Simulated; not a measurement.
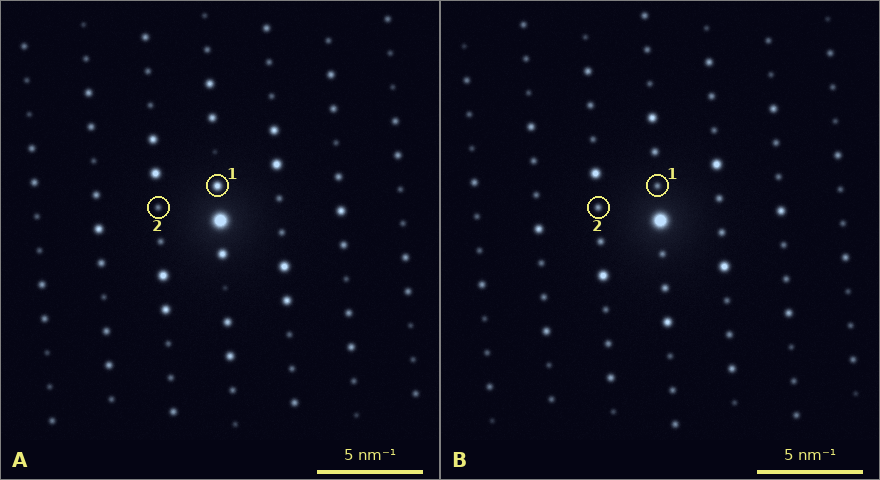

Kinematic electron diffraction patterns (300 kV, B = 0.5 Å², same scale) along [010] of the run's own cell, for the start and the end of one relaxation of Al2Cd with DFT, PAW plane waves, pbe, spin-orbit. k mesh 5×5×5. The start is a generated model structure, and the relaxation ends in the nearest stationary point of its symmetry, not necessarily the ground state. Spot 1 is 0 0 -1 and spot 2 is -1 0 -1 in both.

Start structure:

```yaml
crystal:
  lattice:
    - [0.00000, 3.44639, 0.00000]
    - [3.44639, 0.00000, 0.00000]
    - [1.72319, 1.72319, -6.13122]
  atoms:
    - { symbol: Cd, position: [0.00000, 0.00000, 0.00000] }
    - { symbol: Al, position: [0.37000, 0.37000, 0.26000] }
    - { symbol: Al, position: [0.63000, 0.63000, 0.74000] }
```

Q: Which pattern belongs to the start structure, and which to the relaxed one?

A: A is the start: its cell gives d(1) = 6.131 Å, d(2) = 3.318 Å and an angle of 74.3°. The spot positions hardly differ, so the intensities decide: those computed from the start structure match A, and B is the relaxed structure.

Q: Name reflections whose intensity changes strongly on relaxation.

A: 0 0 2 goes from 0.23 to 17 % of the strongest spot; 0 0 4 goes from 38 to 2.4 % of the strongest spot; 1 0 3 goes from 49 to 4.2 % of the strongest spot.

Q: What did the relaxation do to the structure and the energy?

A: The cell was held fixed; with the mean shift removed, the atoms moved by up to 0.54 Å relative to the cell; the space group stayed I4/mmm (No. 139); the free energy fell by 200 meV an atom.

The run behind this (3 atoms in its input) took 20 s (wall time) on 2 threads of Intel Xeon 6975P-C (Granite Rapids), with a peak memory of 0.54 GiB. Command: `dft run input.yaml --threads 2 --pin off --max-ram 2560MiB --backend cpu --events-out ev --progress --plain --runs-dir out`. The host was shared, and the program was a development build.
